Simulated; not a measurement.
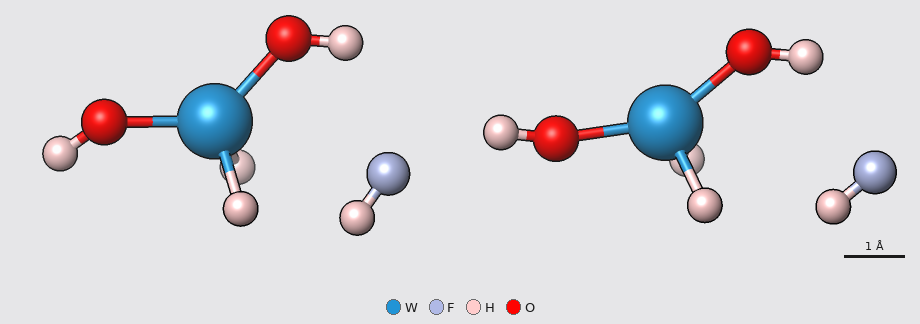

Two geometries of WH$_{5}$O$_{2}$F, drawn at one scale. One is the start of a relaxation, the other its converged end. A ball-and-stick model, seen face on.

These are results of RHF/def2-SVP, not measurements. Settings: no spin polarisation; force threshold 0.03 eV/Å; at most 50 steps.

Question: Which geometry has the lower energy?

Answer: The right one is the relaxed one. The run was meant to prepare an end point of a later path (reaction) calculation, from a guessed geometry; whether the relaxed structure still is that end point isn't judged here. The largest move after the best rigid fit is that of an H atom, 0.54 Å. Largest moves by element: H 0.54 Å, F 0.49 Å, O 0.37 Å, W 0.20 Å. Near-neighbour distances that change, for instance: F–W 3.053 → 3.666 Å, H–W 2.919 → 3.233 Å, O–W 1.863 → 1.854 Å, H–W 1.711 → 1.703 Å. Bond angles that change, for instance: W–O–H 137.7° → 164.1°, H–W–O 115.2° → 99.0°, O–W–O 130.9° → 145.7°. Over 20 accepted moves (25 points after the start) the energy falls by 3.14 kcal/mol. The largest force component goes from 0.22 to 0.018 eV/Å. The line search rejected the trial steps at points 2, 6, 9, 14, 24 of the run, counted from 0.

Limits of the set-up: Hartree-Fock leaves out electron correlation.

The run behind this (9 atoms in its input) took 52 s of wall time on one thread of Arm Neoverse V2, with a peak memory of 0.2 GiB. Command: `dft run input.yaml --threads 1 --pin off --max-ram 2048MiB --backend cpu --events-out ev --progress --plain --runs-dir out`. The host was shared, and the program was a development build.
